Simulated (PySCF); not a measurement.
C6H9NOSi (SMILES CO[SiH2]c1cccnc1)

```csv
atom,x (Å),y (Å),z (Å)
C,-3.2937,0.2220,0.4940
O,-1.9333,0.1501,0.2004
Si,-1.2351,-0.3810,-1.1627
C,0.5911,-0.1650,-0.7932
C,1.0842,0.4093,0.3741
C,2.4520,0.5367,0.5519
C,3.2884,0.0775,-0.4532
N,2.8414,-0.4710,-1.5714
C,1.5354,-0.5818,-1.7267
H,-3.4010,0.5904,1.5151
H,-3.7616,-0.7617,0.4132
H,-3.8018,0.9051,-0.1905
H,-1.6393,0.4194,-2.3263
H,-1.5721,-1.7860,-1.4249
H,0.3955,0.7491,1.1337
H,2.8608,0.9812,1.4470
H,4.3655,0.1468,-0.3654
H,1.2149,-1.0348,-2.6562
```

Geometry: GFN2-xTB.

The calculation used PBE0/pcSseg-1, SCF density, gas phase, non-relativistic (PySCF 2.14.0).

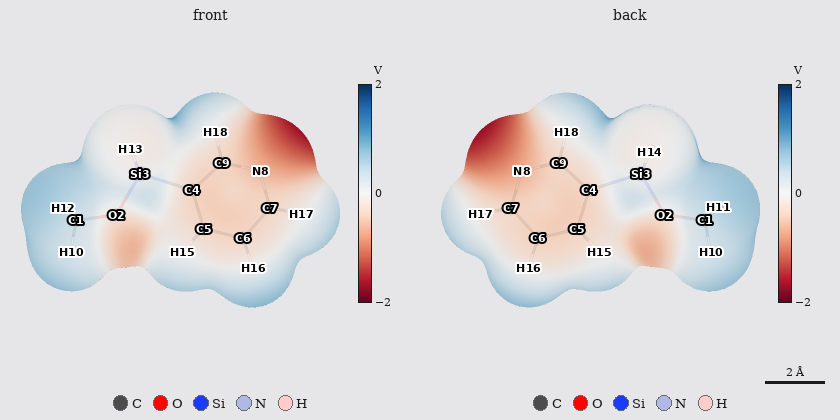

Figure 1. The molecular electrostatic potential painted on the density surface at 0.001 e/bohr³, seen from the front and from behind; red is negative and blue positive.

Question: Which sites attract a positive test charge, and which a negative one?

Answer: A positive charge is drawn to the negative regions and a negative charge to the positive ones. The most negative region (about −1.6 V) lies over N8, the most positive (about +1.0 V) over Si3. N8 is a likely acceptor of a hydrogen bond.

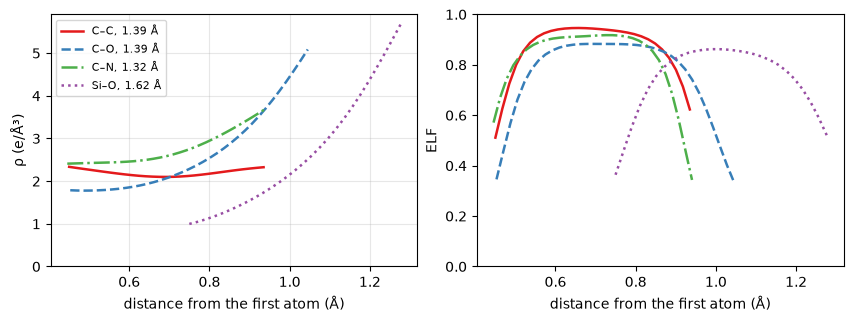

Figure 2. Total electron density and electron localisation function along straight lines between neighbouring atoms. The curves leave out the atomic cores.

Question: What kind of bonding do the profiles show?

Answer: C–C (1.39 Å): ρ is about 2.1 e/Å³ halfway; the ELF peaks at about 0.95 between the atoms (a covalent bond).
C–O (1.39 Å): ρ is about 2.1 e/Å³ halfway, with its minimum of 1.8 e/Å³ about 0.5 Å from C; the ELF peaks at about 0.90 between the atoms: a polar covalent bond.
C–N (1.32 Å): ρ at the midpoint is about 2.5 e/Å³; the ELF peaks at about 0.90 between the atoms (a covalent bond).
Si–O (1.62 Å): ρ at the midpoint is about 1.2 e/Å³; the ELF peaks at about 0.85 between the atoms, as expected for a short, strongly polar bond.

Timing: the PBE0/pcSseg-1 NMR shielding run behind this (18 atoms in its input) took 90 s on one thread of Arm Neoverse N1, with a peak memory of 0.92 GiB. The host was shared with other jobs.
